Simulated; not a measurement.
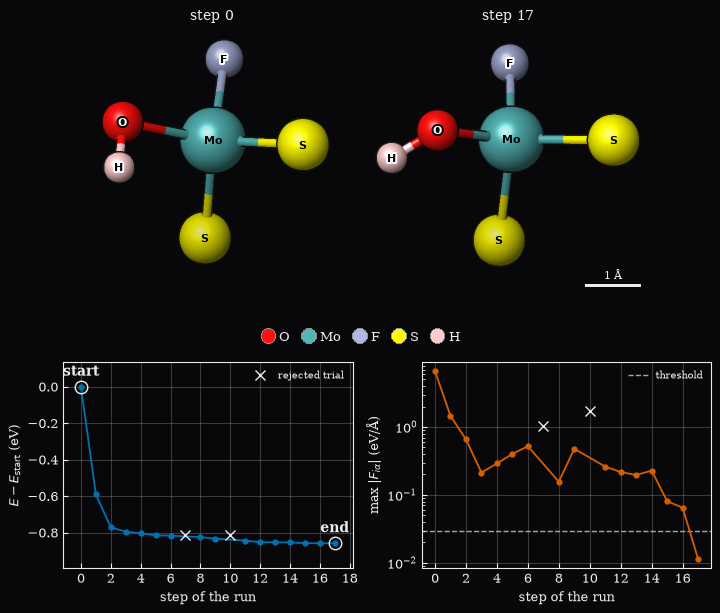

First and last geometry of a relaxation of MoHS₂OF (coarse preliminary run), with the history of the run. A ball-and-stick model, seen from a free direction.

The start comes from a force field.

These are results of RKS PBE-D4/def2-SVP, not measurements. Set-up: force threshold 0.03 eV/Å; at most 200 steps.

**Read the history and describe the run.**

It converged. Over 15 accepted moves (17 points after the start) the energy falls by 0.858 eV. The largest force component goes from 6.6 to 0.011 eV/Å. The line search rejected the trial steps at points 7, 10 of the run, counted from 0. The largest move after the best rigid fit is that of the H atom, 0.64 Å. By element the largest moves are H 0.64 Å, O 0.47 Å, S 0.29 Å, F 0.23 Å, Mo 0.08 Å. Among the contacts that change: Mo–O 1.994 → 1.867 Å, Mo–S 2.008 → 2.126 Å, F–Mo 1.960 → 1.853 Å, H–O 1.062 → 0.978 Å. Bond angles that change, for instance: Mo–O–H 104.6° → 121.5°, O–Mo–S 112.1° → 107.8°, O–Mo–F 107.8° → 112.1°. Among other motions, groups turn about Mo–O by about 80°.

Run time: a run of the calculation behind this (6 atoms in its input) took 26 s of wall time on 4 threads of Arm Neoverse V1. Command: `dft run in.yaml --threads 4 --pin off --events-out ev --progress --plain --max-ram 10444MiB`. The host was shared with other jobs. The program was a development build.
